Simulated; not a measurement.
# Cd5HgTe6 (zincblende [001] superlattice): band gap by G0W0 on LDA, part 2 of 2

How far does one-shot GW move the LDA gap of Cd5HgTe6 (zincblende [001] superlattice)?

LDA, then G0W0 on it, plane waves, PAW. Known limits of the many-body steps: finite bands, screening cutoff and k mesh; no spin-orbit coupling in G0W0; band order with spin-orbit coupling not checked; d shells not analysed; large ε∞ on the G0W0 mesh.

So far. Step 2 (The LDA band structure): Over mesh and path the gap is 0.329 eV, direct, at k = Γ.

### Step 3. G0W0 on the 4×4×2 mesh

G0W0 replaces the xc potential by a self-energy built once from the orbitals of the start. Levels are corrected in the window of bands that the input names, at points of the mesh.

This step: G0W0 on LDA, plane waves, PAW; PAW set soft_1.

Contents of input.yaml:

```yaml
crystal:
  lattice:
    - [4.5391567049, 0.0, 0.0]
    - [0.0, 4.539180888, 0.0]
    - [0.0, 0.0, 19.2049297626]
  atoms:
    - { symbol: Cd, position: [0.0, 0.0, 0.0418428906] }
    - { symbol: Te, position: [0.5, 0.0, 0.1251124843] }
    - { symbol: Cd, position: [0.5, 0.5, 0.2083540963] }
    - { symbol: Te, position: [0.0, 0.5, 0.2915825446] }
    - { symbol: Cd, position: [0.0, 0.0, 0.3748034052] }
    - { symbol: Te, position: [0.5, 0.0, 0.4580235604] }
    - { symbol: Cd, position: [0.5, 0.5, 0.541246708] }
    - { symbol: Te, position: [0.0, 0.5, 0.6244810746] }
    - { symbol: Cd, position: [0.0, 0.0, 0.7077387747] }
    - { symbol: Te, position: [0.5, 0.0, 0.7907620332] }
    - { symbol: Hg, position: [0.5, 0.5, 0.8747767848] }
    - { symbol: Te, position: [0.0, 0.5, 0.9588043292] }
kpoints:
  mp_grid: { grid: [4, 4, 2] }
hamiltonian:
  xc: lda
  pseudopotentials: { kind: paw, paw: { folder: soft_1 }, xc_functional: pbe }
scf:
  occupations: { method: fixed }
gw:
  n_empty_bands: 1650
  ecut_chi: 150.0
  qp_bands: [v4, c4]
  qp_kpoints: band_edges
  screening: { model: contour_deformation }
```

The run is started by

```console
$ dft run input.yaml --threads 3 --pin off --max-ram 92160MiB --backend cuda --events-out ev --progress --plain --runs-dir out --devices 1 --max-vram 13GiB
```

Numbers of over 12 decimals in the logs are rounded to 6 here.

What it wrote:

```text
GPUs: using 1 of 1 available (devices: 1).
[...]
GPU FFT provider: cuFFT
GPU libraries: cuBLAS 13.8.2, cuFFT 12.4.0, cuSOLVER 12.3.4
Crystal: 12 atoms, lattice volume = 395.699 Å³
Basis set: ecut = 420 eV, 7729 PW (Γ)
Bands: 130, of which v1, the nominal top of the filled ones, is band 108 counted from 1 (107 counted from 0)
Symmetry: 4 space group operations
[...]
k-points: 18 of 32
[...]
GPU buffer pool allocated for 138240 grid points (all kernels)
[...]
SCF iter   1: F=—  HF=-95083.074060 eV  |F-HF|=—  |Δ(HF+E_count)|=         —  Δρ=2.62e-2  dr2=1.18e1  ethr=3.10e-3  ⟨swp⟩=4.9  Hψ=7312  notcnv=0  defer=346
[...]
SCF iter  10: F=-95081.121328 eV  HF=-95081.121328 eV  |F-HF|=2.33e-10  |Δ(HF+E_count)|=   6.37e-8  Δρ=1.77e-6  dr2=1.40e-8  ethr=4.63e-11  ⟨swp⟩=14.9  Hψ=12465  notcnv=0
SCF 1 converged in 10 iterations: F = -95081.121328 eV  dr2 = 1.40e-8
[...]
NSCF: frozen V_eff on 18 k-points
the band table was solved once the SCF had ended and its energy, with any forces and stress, was formed, with the checks that follow a solve (9411 applications of the Hamiltonian). They found nothing against the state; the energy, forces and stress were not computed again (output.eigenvalues in the input reference)
[...]
G₀W₀ screening: q 1/18
[... further progress lines ...]
SCF converged after 10 iterations
Free energy (F): -95081.121328 eV
[...]
Internal energy: -95081.121328 eV  (E = F + TS)
E sigma→0 (E₀):  -95081.121328 eV
Fermi energy:    7.808943 eV
[...]
--- Band table (eV; the first three rows and the last of 18) ---
  k-point 0: bands = [... 104 lower, 7.1604, 7.7937, 7.8089, 7.8089, 8.1296, 9.8560, 10.1118, 10.1701, ... 18 higher]
  k-point 1: bands = [... 104 lower, 7.5123, 7.5123, 7.6745, 7.6745, 8.9252, 9.1979, 10.0439, 10.1668, ... 18 higher]
  k-point 2: bands = [... 104 lower, 7.1693, 7.2167, 7.2446, 7.5999, 9.3109, 9.6738, 9.8631, 10.4317, ... 18 higher]
  k-point 17: bands = [... 104 lower, 5.6361, 5.6368, 5.6370, 5.6590, 10.1671, 10.4440, 10.4440, 10.5547, ... 18 higher]
--- G₀W₀: contour deformation, 8 samples at zero and on the imaginary axis and 1 off it, 32 q-points, 1650 empty bands' worth ---
  eigenvalues of the whole cell's RPA ε∞ on this k-mesh (on a slab, of 1 + 4πα/V) = 70.2560, 82.3916, 82.4038; static W/v taken at q = 0 is 0.011710
  gw.qp_kpoints: band_edges: 12 of 18 stored k-points solved, in 1 pass; an edge of the gap read off the rows below is read off those points alone
    valence top: of the k-points left out ik 8 came nearest to being solved in a further pass, in band 107 (counted from 1, as in the quasiparticle table): it holds the edge there only if its correction is more favourable than any solved in that band by at least 0.848 eV; those differ by 0.090 eV
    conduction bottom: of the k-points left out ik 15 came nearest to being solved in a further pass, in band 109 (counted from 1, as in the quasiparticle table): it holds the edge there only if its correction is more favourable than any solved in that band by at least 1.892 eV; those differ by 0.160 eV
    ik  band        ε_KS         Σx   Σc(E_QP)       V_xc       Z   E_QP_lin       E_QP  E_QP is
     0   105      7.1603   -17.3977     1.4158   -15.6261  0.7247     6.7921     6.8046  root
     0   106      7.7937   -17.8114     0.8265   -16.6954  0.7380     7.4969     7.5043  root
     0   107      7.8089   -18.2959     1.2128   -16.7622  0.7336     7.4768     7.4881  root
     0   108      7.8089   -18.2959     1.2128   -16.7622  0.7336     7.4768     7.4881  root
     0   109      8.1296   -10.5956    -3.4641   -14.4233  0.7593     8.5046     8.4932  root
     0   110      9.8560   -10.9229    -3.7653   -14.9797  0.7319    10.1569    10.1475  root
     0   111     10.1118    -7.1664    -3.7830   -11.1686  0.7536    10.3349    10.3310  root
     0   112     10.1701    -9.5140    -3.9172   -13.7374  0.7521    10.4886    10.4763  root
     1   105      7.5123   -17.7788     1.3011   -16.1224  0.7309     7.1450     7.1570  root
     1   106      7.5123   -17.7788     1.3011   -16.1224  0.7309     7.1450     7.1570  root
     1   107      7.6745   -18.0917     1.2466   -16.5293  0.7312     7.3473     7.3587  root
     1   108      7.6745   -18.0917     1.2466   -16.5293  0.7312     7.3473     7.3587  root
     1   109      8.9252   -12.3284    -2.9853   -15.5173  0.7438     9.1318     9.1287  root
     1   110      9.1979   -11.3392    -3.2994   -14.9043  0.7527     9.4638     9.4636  root
     1   111     10.0439    -7.4903    -3.7881   -11.5097  0.7517    10.2797    10.2752  root
     1   112     10.1668    -7.2556    -3.8080   -11.3000  0.7531    10.4079    10.4032  root
     2   105      7.1693   -17.4593     1.4242   -15.6726  0.7261     6.7939     6.8068  root
     2   106      7.2167   -17.2621     1.2047   -15.7192  0.7311     6.8682     6.8785  root
     2   107      7.2446   -17.3100     1.1806   -15.7996  0.7312     6.9047     6.9148  root
     2   108      7.5999   -18.0584     1.2922   -16.4314  0.7311     7.2549     7.2651  root
     2   109      9.3109   -10.2789    -3.6370   -14.2232  0.7476     9.6277     9.6181  root
     2   110      9.6738    -9.0596    -3.9147   -13.3249  0.7507    10.0357    10.0245  root
     2   111      9.8631    -9.8922    -3.9313   -14.1752  0.7433    10.2266    10.2148  root
     2   112     10.4317    -8.2038    -3.9976   -12.4850  0.7442    10.7231    10.7153  root
     3   105      7.1852   -17.1715     1.2116   -15.6181  0.7308     6.8327     6.8435  root
     3   106      7.2408   -17.2797     1.1932   -15.7605  0.7302     6.9046     6.9149  root
     3   107      7.3827   -17.6773     1.3594   -15.9512  0.7302     7.0029     7.0160  root
     3   108      7.5330   -17.9877     1.3119   -16.3472  0.7295     7.1942     7.2045  root
     3   109      9.3317   -10.4684    -3.6180   -14.3901  0.7467     9.6446     9.6355  root
     3   110      9.6687    -9.3432    -3.8979   -13.5933  0.7498    10.0323    10.0209  root
     3   111     10.0557    -9.4998    -3.9745   -13.8131  0.7417    10.4057    10.3945  root
     3   112     10.2076    -9.2267    -4.0397   -13.6094  0.7402    10.5599    10.5507  root
     4   105      6.8600   -17.0693     1.5342   -15.1382  0.7246     6.4467     6.4631  root
     4   106      6.8631   -17.0722     1.5371   -15.1396  0.7244     6.4513     6.4676  root
     4   107      6.9022   -17.2993     1.5711   -15.3574  0.7215     6.5178     6.5315  root
     4   108      7.1001   -17.5631     1.4520   -15.7806  0.7227     6.7593     6.7696  root
     4   109      9.2931   -10.3202    -3.6242   -14.2403  0.7463     9.5975     9.5891  root
     4   110      9.7704    -9.0078    -3.9404   -13.2932  0.7476    10.1269    10.1153  root
     4   111      9.7788    -9.0403    -3.9348   -13.3174  0.7453    10.1336    10.1212  root
     4   112      9.8110    -9.0817    -3.9483   -13.3726  0.7481    10.1643    10.1536  root
[...]
16   109     10.0051    -9.1619    -3.7491   -13.1766  0.7463    10.2769    10.2707  root
    16   110     10.1508    -6.3890    -3.6538   -10.2197  0.7608    10.3300    10.3277  root
    16   111     10.1509    -6.3889    -3.6538   -10.2196  0.7608    10.3301    10.3278  root
    16   112     10.3516    -8.4275    -3.8757   -12.5852  0.7493    10.6408    10.6336  root
    17   105      5.6361   -16.0066     1.9158   -13.6634  0.7056     5.1877     5.2088  root
    17   106      5.6368   -15.6122     1.8619   -13.3634  0.6999     5.2330     5.2499  root
    17   107      5.6370   -15.6123     1.8619   -13.3637  0.6998     5.2335     5.2503  root
    17   108      5.6590   -16.0665     1.8892   -13.8018  0.6980     5.2683     5.2835  root
    17   109     10.1671    -9.5924    -3.8154   -13.6808  0.7404    10.4470    10.4401  root
    17   110     10.4440    -6.4300    -3.7364   -10.3517  0.7554    10.6321    10.6293  root
    17   111     10.4440    -6.4300    -3.7364   -10.3517  0.7554    10.6321    10.6293  root
    17   112     10.5547    -6.6930    -3.7404   -10.6167  0.7554    10.7407    10.7381  root
```

Wall time 14 min (1 × NVIDIA H100 80GB HBM3 (shared by 6 runs) with 3 threads of AMD EPYC 7R13 (Zen 3), shared host); peak memory 13 GiB; 24 min of CPU time.

Numbers from this step:

| Item | Value |
| --- | --- |
| bands summed | 1758 |
| RPA ε∞ on this mesh (eigenvalues) | 70.26, 82.39, 82.40 |
| plane waves in the screening matrix | 1675 |
| q-points in the mesh | 32 |
| G0W0 gap over the corrected points | 0.9890 eV |
| k of the valence top | 0, 0, 0 |
| k of the conduction bottom | 0, 0, 0 |
| starting gap on the mesh | 0.3207 eV |
| Z at the valence top | 0.7380 |
| Z at the conduction bottom | 0.7593 |
| least direct G0W0 gap over the corrected points | 0.9890 eV |

Over 12 of 18 irreducible mesh points the G0W0 gap is 0.989 eV, direct, at k = Γ. The LDA gap of this run on the mesh is 0.321 eV. Other states bound it: the two that bound the G0W0 gap lie 0.336 eV apart in LDA, so state for state the correction is 0.989 − 0.336 = +0.653 eV, while gap against gap it is 0.989 − 0.321 = +0.668 eV. The start of this run differs from the step before in mesh (6×6×2 and 4×4×2).

Labels follow the order of the start: v1 is the top filled band, c1 the lowest empty one; levels that stay degenerate share a row, the window can cut a multiplet, doubted levels are not marked in this list, bands outside the window were not corrected, and the list may be a part of the corrected levels. Levels before and after the correction, in eV, zero at the valence-band top of each column:

|  | conduction bottom | valence top |
| --- | --- | --- |
| Kohn-Sham | 0.32 | 0.00 |
| G0W0 | 0.99 | 0.00 |

|  | level | occupation | energy (eV) |
| --- | --- | --- | --- |
| Kohn-Sham | Γ v4 | 2 | -0.649 |
| Kohn-Sham | Γ v3 | 2 | -0.015 |
| Kohn-Sham | Γ v2-v1 | 2 | 0.000 |
| Kohn-Sham | Γ c1 | 0 | 0.321 |
| Kohn-Sham | Γ c2 | 0 | 2.047 |
| Kohn-Sham | Γ c3 | 0 | 2.303 |
| Kohn-Sham | Γ c4 | 0 | 2.361 |
| G0W0 | Γ v4 | 2 | -0.700 |
| G0W0 | Γ v3 | 2 | 0.000 |
| G0W0 | Γ v2-v1 | 2 | -0.016 |
| G0W0 | Γ c1 | 0 | 0.989 |
| G0W0 | Γ c2 | 0 | 2.643 |
| G0W0 | Γ c3 | 0 | 2.827 |
| G0W0 | Γ c4 | 0 | 2.972 |

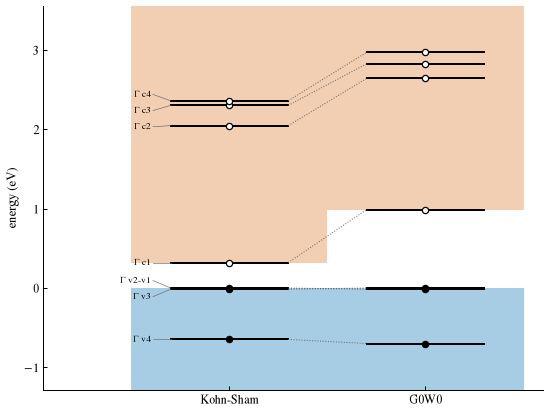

Levels before and after the correction. Shaded: valence and conduction bands. Filled marks are occupied levels, open marks empty ones.

The parts of the quasiparticle energy for the two states that bound the G0W0 gap, in eV on the run's own scale (QP = start + Σx + Σc − Vxc, with Σc at the quasiparticle energy):

| edge | k | band | start | Σx | Σc | Vxc | Z | QP |
| --- | --- | --- | --- | --- | --- | --- | --- | --- |
| valence top | Γ | 106 | 7.794 | −17.811 | 0.827 | −16.695 | 0.738 | 7.504 |
| conduction bottom | Γ | 109 | 8.130 | −10.596 | −3.464 | −14.423 | 0.759 | 8.493 |

### Step 4. Side by side

Each gap is the least one over the points named; times are wall times on shared hosts, not benchmarks. A G0W0 time includes the run's own self-consistent start.

| level | mesh | files, cutoff | bands summed, screening | points | gap (eV) | valence top | conduction bottom | least direct gap (eV) | time |
| --- | --- | --- | --- | --- | --- | --- | --- | --- | --- |
| LDA | 6×6×2 | soft_1 PAW, 420 eV | - | mesh and path | 0.329 | Γ | Γ | 0.329 | 41 s |
| G0W0@LDA | 4×4×2 | soft_1 PAW, 420 eV | 1758, 150 eV | 12 of 18 irreducible mesh points | 0.989 | Γ | Γ | 0.989 | 14 min |

### Step 5. Summary of results

| Item | Value |
| --- | --- |
| LDA gap over mesh and path | 0.329 eV, direct, at k = Γ |
| G0W0@LDA gap over 12 of 18 irreducible mesh points | 0.989 eV, direct, at k = Γ |
| GW settings | 4×4×2 mesh, 1650 empty bands, screening to 150 eV, PAW set soft_1 files |
| known limits | finite bands, screening cutoff and k mesh; no spin-orbit coupling in G0W0; band order with spin-orbit coupling not checked; d shells not analysed; large ε∞ on the G0W0 mesh |

What this shows: Over 12 of 18 irreducible mesh points the G0W0 gap is 0.989 eV, direct, at k = Γ. The LDA gap of this run on the mesh is 0.321 eV. Other states bound it: the two that bound the G0W0 gap lie 0.336 eV apart in LDA, so state for state the correction is 0.989 − 0.336 = +0.653 eV, while gap against gap it is 0.989 − 0.321 = +0.668 eV. The valence state moves by 7.504 − 7.794 = −0.290 eV and the conduction state by 8.493 − 8.130 = +0.363 eV, on the run's own scale; how far single levels stand from their limit in bands is not shown. Both edges that LDA shows over mesh and path lie at k points where levels were corrected. Levels at other points were not corrected, so a lower G0W0 gap elsewhere in the zone is not ruled out. No second run with other bands and screening cutoff is shown, so the distance to the basis limit is not known. The G0W0 runs are scalar-relativistic; no run with spin-orbit coupling is shown, so its effect in this cell, which holds Hg and Te, is not known. With heavy atoms and a narrow start gap, spin-orbit coupling can change the order of the bands at the edges; the order was not checked, and the scalar-relativistic G0W0 gap may be a model value. One-shot GW is known to converge slowly in bands for compounds with shallow d shells. The cell holds Cd and Hg; the filling of the d shell and its place against the gap were not analysed here. The largest eigenvalue of the RPA ε∞ is large: 82 in G0W0@LDA (4×4×2, 1758 bands). A coarse mesh can overstate it where a direct gap is narrow; the runs shown don't test that. No pair of G0W0 runs that differ in the mesh alone is shown (4×4×2 is a supercell whose nearest images lie 18 Å apart), so the error from the mesh is not known here. G0W0 is shown with one set of atomic data (soft_1 PAW), so the error from the files is not known here.

[Paths, hosts, dates, memory and timing lines, banners, echoed tables and standing remarks are left out of the program output.]

[Logs are printed without paths, hosts, clocks, repeated set-up lines and the standing remarks that a program may print on its own settings, such as how far it seeks lower states.]

[Runs of the session that timed out or met a known fault of the program may be left out.]

[Cells called generated may have been cut or substituted from an entry of the Crystallography Open Database or the Materials Project.]

[Hosts, paths, dates, database ids (printed as entryN), source tags and the programs' standing remarks are cut or masked in the printed files.]

[Where an RPA ε∞ is given, it is that of the G0W0 mesh and is not shown converged in it. Names of k-points follow the symmetry that the program found, which can be lower than the space group named. Band edges on a path are those of the sampled points; other points can move an edge, and change direct to indirect where valleys lie close.]

[Hybrid gaps are those of their k-mesh and are not shown converged in it.]
